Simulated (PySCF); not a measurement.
## Electronic structure of C$_{4}$H$_{3}$ClS (SMILES Clc1cccs1) in real space

Input

```
{"job": {"kind": "nmr", "xc": "PBE0", "basis": "pcSseg-1", "pop": false}, "charge": 0, "multiplicity": 1}
Cl     2.754700    -0.033200     0.816000
C      1.213400     0.318800     0.060600
C      0.404300    -0.654400    -0.528700
C     -0.798200    -0.080600    -0.962200
C     -1.000300     1.157800    -0.529000
S      0.404600     1.808200     0.250700
H      0.729300    -1.650500    -0.755600
H     -1.662400    -0.523500    -1.506300
H     -1.843000     1.671400    -0.715700
```

Run with:

```sh
OMP_NUM_THREADS=1 python probes_run.py task.json out
```

Geometry: GFN2-xTB, MD frame at 250 fs, 400 K.

All numbers below come from PBE0/pcSseg-1, SCF density, gas phase, non-relativistic (PySCF).

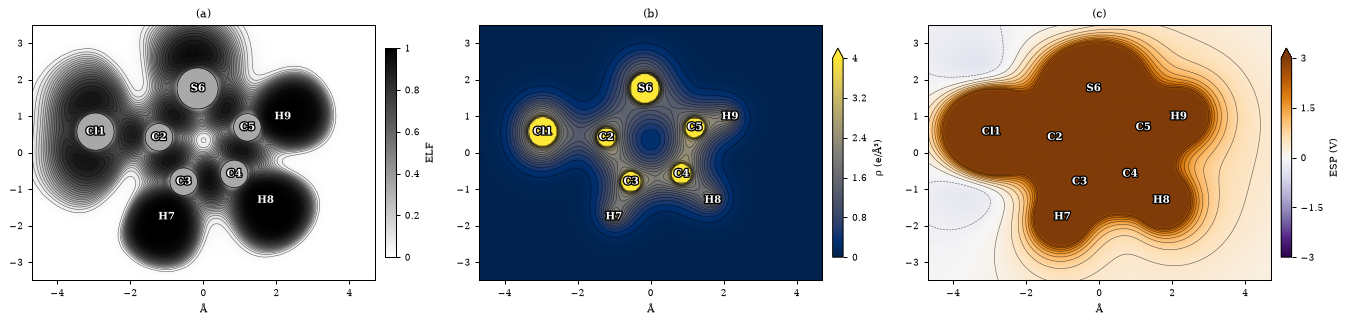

Figure 1. (a) ELF; (b) electron density; (c) electrostatic potential on the molecular plane. Grey discs cover the atomic cores in the ELF map.

### Describe what can be read from this map.

The plane passes through Cl, C, S and H nuclei. C–C (1.33 Å): ρ at the midpoint is about 2.3 e/Å³; the ELF peaks at about 0.95 between the atoms; a short, multiple covalent bond. C–S (1.71 Å): the density is about 1.5 e/Å³ at the midpoint; the ELF peaks at about 0.90 between the atoms (a covalent bond). C–Cl (1.75 Å): ρ is about 1.4 e/Å³ halfway; the ELF peaks at about 0.90 between the atoms: a covalent bond. C–H (1.00 Å): ρ is about 2.3 e/Å³ halfway; the ELF climbs to about 1 towards the hydrogen, as it does in any bond to H; an ordinary covalent bond to hydrogen. C–C (1.40 Å): ρ at the midpoint is about 2 e/Å³; the ELF peaks at about 0.95 between the atoms, as expected for localised, covalent bonding. The ELF also peaks beside Cl1 and S6, away from the bonds: lone-pair regions. In this plane, outside the dense part of the molecule, the potential is most negative (−0.4 V) near Cl1.

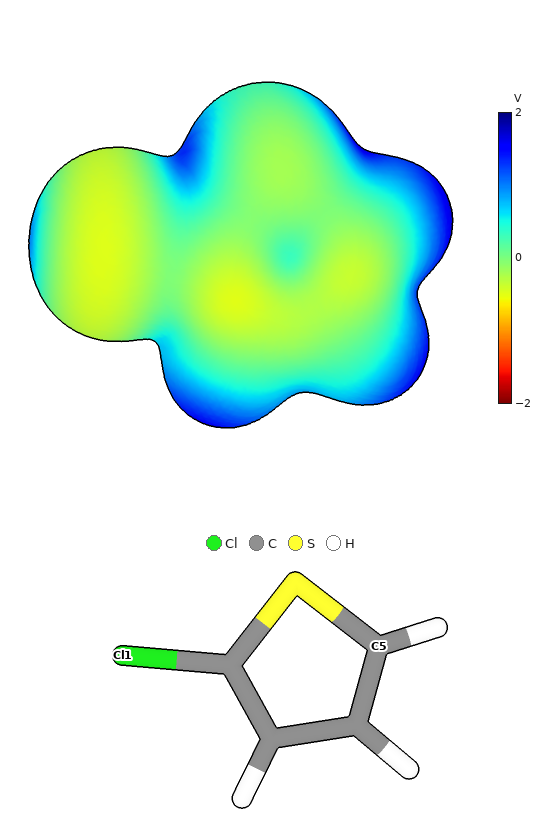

Figure 2. The molecular electrostatic potential painted on the density surface at 0.004 e/bohr³, seen across its widest extent; red is negative and blue positive. The bare structure is drawn below in the same view.

### Describe the electrostatic potential map.

The most negative region (about −0.5 V) lies over Cl1, C2 and C3, the most positive (about +1.7 V) over C5, S6 and H9. Cl1 shows a σ-hole: about +1.1 V at the tip opposite its bond, against about −0.3 V on its flanks.

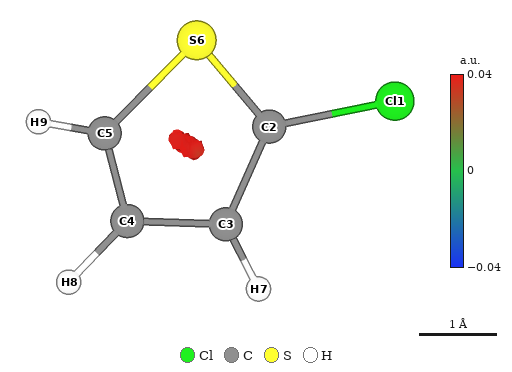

Figure 3. Non-covalent interaction (NCI) plot: the surface where the reduced density gradient is 0.4, for densities under 0.05 a.u., coloured by sign(λ₂)ρ; seen at an oblique angle.

### Identify the weak interactions.

Inside the ring or cage of C2, C3, C4, C5 and S6: steric crowding (red).

The PBE0/pcSseg-1 NMR shielding run behind this (9 atoms in its input) took 37 s of wall time on one thread (processor not recorded).
